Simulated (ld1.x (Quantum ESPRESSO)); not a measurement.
## Pseudopotential generation for Dy

- system: dysprosium (Dy, Z = 66), core [Kr] 4d10, reference valence 4f10 5s2 5p6 5d0 6s1 6p1, valence charge 20.
- method: PAW potential, PBE, fully relativistic, made with ld1.x (Quantum ESPRESSO) 7.5

**Input**
```
 &input
   title='Dy', zed=66., rel=2, dft='PBE', iswitch=3,
   config='[Xe] 4f10 5d0 6s1 6p1', rel_dist='average',
   nld=7, rlderiv=3.80, eminld=-6.0, emaxld=5.0, deld=0.02
 /
 &inputp
   pseudotype=3, lpaw=.true., tm=.true., lloc=-1, rcloc=1.95,
   nlcc=.true., new_core_ps=.true., rcore=0.65,
   which_augfun='PSQ', rmatch_augfun_nc=.true.,
   file_pseudopw='Dy.UPF', file_wfcaegen='ae.wfc', file_wfcncgen='nc.wfc', file_beta='beta', file_chi='chi', file_wfcusgen='us.wfc'
 /
8
5S  1  0   2.00   0.00  1.85  2.30  0.0
6S  2  0   1.00   0.00  1.85  2.30  0.0
5P  2  1   6.00   0.00  2.85  3.20  0.0
6P  3  1   1.00   0.00  2.85  3.20  0.0
5D  3  2   0.00   0.00  2.55  3.50  0.0
5D  3  2   0.00   2.45  2.55  3.50  0.0
4F  4  3  10.00   0.00  0.70  0.95  0.0
4F  4  3   0.00   1.85  0.70  0.95  0.0
 &test
   configts(1)='4f10 5s2 5p6 5d0 6s1 6p1'
 /
```

Hardware: 1 CPU thread, shared host.

Run as:
```bash
ld1.x < Dy.in > Dy.out
```

**Output**
```
     Program LD1 v.7.5
 classical turning point too close to mesh           4           3           3
 classical turning point too close to mesh           4           3          -4
 classical turning point too close to mesh           5           2           2
 classical turning point too close to mesh           5           2          -3
     --------------------------- All-electron run ----------------------------

     Dy
     dirac relativistic calculation

     atomic number is 66.00
     dft =PBE   lsd =0 sic =0 latt =0  beta=0.20 tr2=1.0E-14
     Exchange-correlation= PBE
                           (   1   4   3   4   0   0   0)
     mesh =1265 r(mesh) = 100.51885 a.u. xmin = -7.00 dx = 0.01250
     1 Ry =  13.60569312 eV, c = 137.03599908

     n l j   nl                  e(Ry)          e(Ha)          e(eV)
     Spin orbit split results
     1 0 0.5 1S 1( 2.00)     -3939.8362     -1969.9181    -53604.2027
     2 0 0.5 2S 1( 2.00)      -655.7984      -327.8992     -8922.5919
     2 1 0.5 2P 1( 2.00)      -623.6466      -311.8233     -8485.1438
     2 1 1.5 2P 1( 4.00)      -564.8282      -282.4141     -7684.8790
     3 0 0.5 3S 1( 2.00)      -146.0499       -73.0250     -1987.1108
     3 1 0.5 3P 1( 2.00)      -132.0388       -66.0194     -1796.4796
     3 1 1.5 3P 1( 4.00)      -119.8234       -59.9117     -1630.2809
     4 0 0.5 4S 1( 2.00)       -28.9698       -14.4849      -394.1543
     4 1 0.5 4P 1( 2.00)       -23.4448       -11.7224      -318.9827
     4 1 1.5 4P 1( 4.00)       -20.7155       -10.3577      -281.8481
     3 2 1.5 3D 1( 4.00)       -95.7694       -47.8847     -1303.0085
     3 2 2.5 3D 1( 6.00)       -93.1022       -46.5511     -1266.7204
     5 0 0.5 5S 1( 2.00)        -3.6969        -1.8485       -50.2995
     5 1 0.5 5P 1( 2.00)        -2.2140        -1.1070       -30.1233
     5 1 1.5 5P 1( 4.00)        -1.8695        -0.9348       -25.4360
     4 2 1.5 4D 1( 4.00)       -11.6254        -5.8127      -158.1713
     4 2 2.5 4D 1( 6.00)       -11.1312        -5.5656      -151.4482
     4 3 2.5 4F 1( 4.29)        -0.3686        -0.1843        -5.0145
     4 3 3.5 4F 1( 5.71)        -0.3040        -0.1520        -4.1366
     5 2 1.5 5D 1( 0.00)        -0.1715        -0.0857        -2.3329
     5 2 2.5 5D 1( 0.00)        -0.1553        -0.0776        -2.1126
     6 0 0.5 6S 1( 1.00)        -0.3339        -0.1669        -4.5428
     6 1 0.5 6P 1( 0.33)        -0.1441        -0.0720        -1.9604
     6 1 1.5 6P 1( 0.67)        -0.1262        -0.0631        -1.7167
     Averaged results
     1 0     1S 1( 2.00)     -3939.8362     -1969.9181    -53604.2027
     2 0     2S 1( 2.00)      -655.7984      -327.8992     -8922.5919
     2 1     2P 1( 6.00)      -584.4343      -292.2172     -7951.6339
     3 0     3S 1( 2.00)      -146.0499       -73.0250     -1987.1108
     3 1     3P 1( 6.00)      -123.8952       -61.9476     -1685.6805
     4 0     4S 1( 2.00)       -28.9698       -14.4849      -394.1543
     4 1     4P 1( 6.00)       -21.6252       -10.8126      -294.2263
     3 2     3D 1(10.00)       -94.1691       -47.0845     -1281.2357
     5 0     5S 1( 2.00)        -3.6969        -1.8485       -50.2995
     5 1     5P 1( 6.00)        -1.9843        -0.9922       -26.9984
     4 2     4D 1(10.00)       -11.3289        -5.6644      -154.1375
     4 3     4F 1(10.00)        -0.3317        -0.1658        -4.5128
     5 2     5D 1( 0.00)        -0.1618        -0.0809        -2.2007
     6 0     6S 1( 1.00)        -0.3339        -0.1669        -4.5428
     6 1     6P 1( 1.00)        -0.1321        -0.0661        -1.7980

     final scf error:  8.8E-15 reached in  28 iterations

     Etot =  -24336.272130 Ry,  -12168.136065 Ha, -331111.850353 eV

     Ekin =   26700.081902 Ry,   13350.040951 Ha,  363273.120717 eV
     Encl =  -60007.207708 Ry,  -30003.603854 Ha, -816439.653249 eV
     Eh   =    9499.683645 Ry,    4749.841823 Ha,  129249.780445 eV
     Exc  =    -528.829969 Ry,    -264.414984 Ha,   -7195.098266 eV

     normalization and overlap integrals

     s(1S/1S) =  1.000000  <r> =   0.0211  <r2> =    0.0006  r(max) =   0.0134
     s(2S/2S) =  1.000000  <r> =   0.0892  <r2> =    0.0095  r(max) =   0.0760
     s(2P/2P) =  1.000000  <r> =   0.0744  <r2> =    0.0068  r(max) =   0.0577
     s(2P/2P) =  1.000000  <r> =   0.0814  <r2> =    0.0081  r(max) =   0.0638
     s(3S/3S) =  1.000000  <r> =   0.2341  <r2> =    0.0628  r(max) =   0.2145
     s(3P/3P) =  1.000000  <r> =   0.2238  <r2> =    0.0583  r(max) =   0.2040
     s(3P/3P) =  1.000000  <r> =   0.2371  <r2> =    0.0652  r(max) =   0.2145
     s(4S/4S) =  1.000000  <r> =   0.5298  <r2> =    0.3171  r(max) =   0.4955
     s(4P/4P) =  1.000000  <r> =   0.5404  <r2> =    0.3326  r(max) =   0.4955
     s(4P/4P) =  1.000000  <r> =   0.5710  <r2> =    0.3711  r(max) =   0.5275
     s(3D/3D) =  1.000000  <r> =   0.2096  <r2> =    0.0517  r(max) =   0.1712
     s(3D/3D) =  1.000000  <r> =   0.2138  <r2> =    0.0536  r(max) =   0.1734
     s(5S/5S) =  1.000000  <r> =   1.3019  <r2> =    1.9100  r(max) =   1.1593
     s(5P/5P) =  1.000000  <r> =   1.4710  <r2> =    2.4648  r(max) =   1.2653
     s(5P/5P) =  1.000000  <r> =   1.5776  <r2> =    2.8386  r(max) =   1.3470
     s(4D/4D) =  1.000000  <r> =   0.6036  <r2> =    0.4232  r(max) =   0.5275
     s(4D/4D) =  1.000000  <r> =   0.6144  <r2> =    0.4385  r(max) =   0.5408
     s(4F/4F) =  1.000000  <r> =   0.8666  <r2> =    1.0398  r(max) =   0.5341
     s(4F/4F) =  1.000000  <r> =   0.8881  <r2> =    1.1063  r(max) =   0.5408
     s(5D/5D) =  1.000000  <r> =   3.1021  <r2> =   12.1897  r(max) =   2.0094
     s(5D/5D) =  1.000000  <r> =   3.2497  <r2> =   13.4038  r(max) =   2.0862
     s(6S/6S) =  1.000000  <r> =   4.0199  <r2> =   18.3906  r(max) =   3.3968
     s(6P/6P) =  1.000000  <r> =   5.3880  <r2> =   33.3193  r(max) =   4.4720
     s(6P/6P) =  1.000000  <r> =   5.7433  <r2> =   37.8125  r(max) =   4.7605

     ------------------------ End of All-electron run ------------------------

     --------------------- Generating PAW atomic setup --------------------

      Generating local potential from pseudized AE potential:
      Matching radius rcloc =   1.9500

      Local pseudo, rcloc= 1.935 Estimated cut-off energy=     6.65 Ry

      Computing core charge for nlcc:

       r > 0.65 : true rho core
      Core charge pseudized with two Bessel functions
      Integrated core pseudo-charge :  26.30

     Fully relativistic calculation: |psi|^2

     Wfc 5S LC norm =  0.99972025 SC norm =  0.00027975 missing  0.00000000
     Speed at rcutus      0.427 a.u.,  v/c =  0.003117,  (v/c)^2 = -0.00000972

     Wfc 6S LC norm =  0.99997178 SC norm =  0.00002692 missing  0.00000131
     Speed at rcutus      0.438 a.u.,  v/c =  0.003193,  (v/c)^2 =  0.00001019

     Wfc 5P LC norm =  0.99978193 SC norm =  0.00021807 missing  0.00000000
     Speed at rcutus      0.167 a.u.,  v/c =  0.001219,  (v/c)^2 = -0.00000149

     Wfc 5P LC norm =  0.99980962 SC norm =  0.00019035 missing  0.00000002
     Speed at rcutus      0.190 a.u.,  v/c =  0.001386,  (v/c)^2 = -0.00000192

     Wfc 6P LC norm =  0.99998540 SC norm =  0.00001446 missing  0.00000015
     Speed at rcutus      0.297 a.u.,  v/c =  0.002166,  (v/c)^2 =  0.00000469

     Wfc 6P LC norm =  0.99998705 SC norm =  0.00001087 missing  0.00000208
     Speed at rcutus      0.262 a.u.,  v/c =  0.001914,  (v/c)^2 =  0.00000367

     Wfc 5D LC norm =  0.99994581 SC norm =  0.00005417 missing  0.00000002
     Speed at rcutus      0.297 a.u.,  v/c =  0.002169,  (v/c)^2 =  0.00000470

     Wfc 5D LC norm =  0.99995052 SC norm =  0.00004751 missing  0.00000197
     Speed at rcutus      0.307 a.u.,  v/c =  0.002239,  (v/c)^2 =  0.00000502

     Wfc 4F LC norm =  0.99942981 SC norm =  0.00057019 missing  0.00000000
     Speed at rcutus      2.836 a.u.,  v/c =  0.020698,  (v/c)^2 =  0.00042840

     Wfc 4F LC norm =  0.99944468 SC norm =  0.00055528 missing  0.00000004
     Speed at rcutus      2.851 a.u.,  v/c =  0.020807,  (v/c)^2 =  0.00043294
      Wfc-us  5S rcutus= 2.306  Estimated cut-off energy=    10.61 Ry
      Wfc-us  6S rcutus= 2.306  Estimated cut-off energy=    21.61 Ry
      Wfc-us  5P rcutus= 3.191  Estimated cut-off energy=     8.83 Ry
      Wfc-us  5P rcutus= 3.191  Estimated cut-off energy=     8.71 Ry
      Wfc-us  6P rcutus= 3.191  Estimated cut-off energy=     6.80 Ry
      Wfc-us  6P rcutus= 3.191  Estimated cut-off energy=    16.35 Ry
      Wfc-us  5D rcutus= 3.527  Estimated cut-off energy=     9.23 Ry
      Wfc-us  5D rcutus= 3.527  Estimated cut-off energy=     9.19 Ry
      Wfc-us  5D rcutus= 3.527  Estimated cut-off energy=    10.48 Ry
      Wfc-us  5D rcutus= 3.527  Estimated cut-off energy=    10.37 Ry
      Wfc-us  4F rcutus= 0.961  Estimated cut-off energy=   169.70 Ry
      Wfc-us  4F rcutus= 0.961  Estimated cut-off energy=   169.55 Ry
      Wfc-us  4F rcutus= 0.961  Estimated cut-off energy=   188.28 Ry
      Wfc-us  4F rcutus= 0.961  Estimated cut-off energy=   186.67 Ry

     Required augmentation: PSQ   radius:    3.500000
      Problem with multipole  6  1:  9  2 l3=  3      0.0000153

     Q pseudized with Bessel functions
     Expected ecutrho=    1127.3849 due to l1=  3   l2=  3

 %%%%%%%%%%%%%%%%%%%%%%%%%%%%%%%%%%%%%%%%%%%%%%%%%%%%%%%%%%%%%%%%%%%%%%%%%%%%%%
     Error in routine new_paw_hamiltonian (1):
     negative rho
 %%%%%%%%%%%%%%%%%%%%%%%%%%%%%%%%%%%%%%%%%%%%%%%%%%%%%%%%%%%%%%%%%%%%%%%%%%%%%%

     stopping ...
```

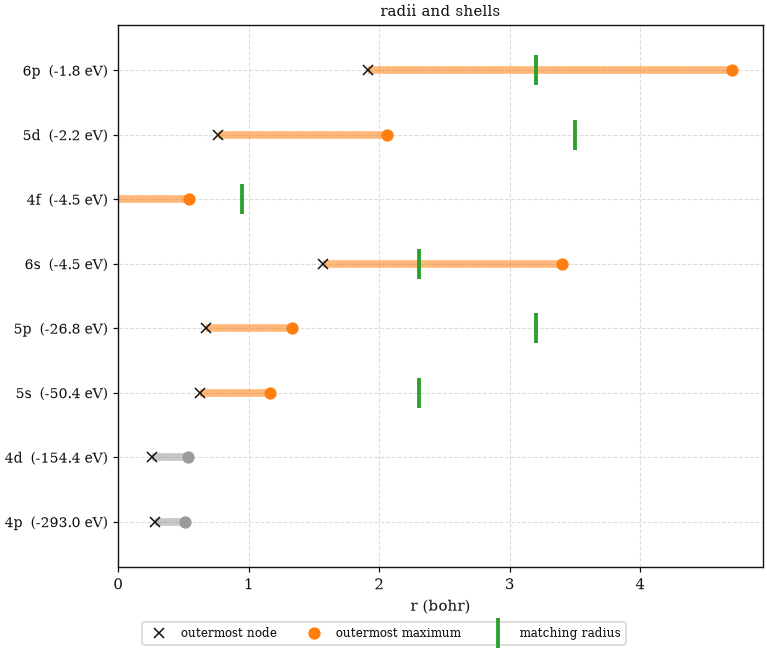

Fig. 1: Outer shells of the all-electron reference atom: each bar runs from the outermost node (or the nucleus) to the outermost maximum of u(r); the tick is the radius chosen for the pseudo-wave. Shells without a tick have no pseudo-wave of their own. Levels, nodes and maxima are from ld1.x, scalar-relativistic.

- Radii against the shells: 5s: 2.30 bohr, outside the maximum; 5p: 3.20 bohr, outside the maximum; 6s: 2.30 bohr, between node and maximum; 4f: 0.95 bohr, outside the maximum; 5d: 3.50 bohr, outside the maximum; 6p: 3.20 bohr, between node and maximum.

**Outcome**

- outcome: ended with an error

**Diagnosis**

The generator stopped with the message “new_paw_hamiltonian: negative rho”. In words: the spherical valence density built from the smooth waves and the augmentation charge turned negative at some radius.

Cost: the calculation behind this lasted 0.24 s of wall time on one thread (processor not recorded).
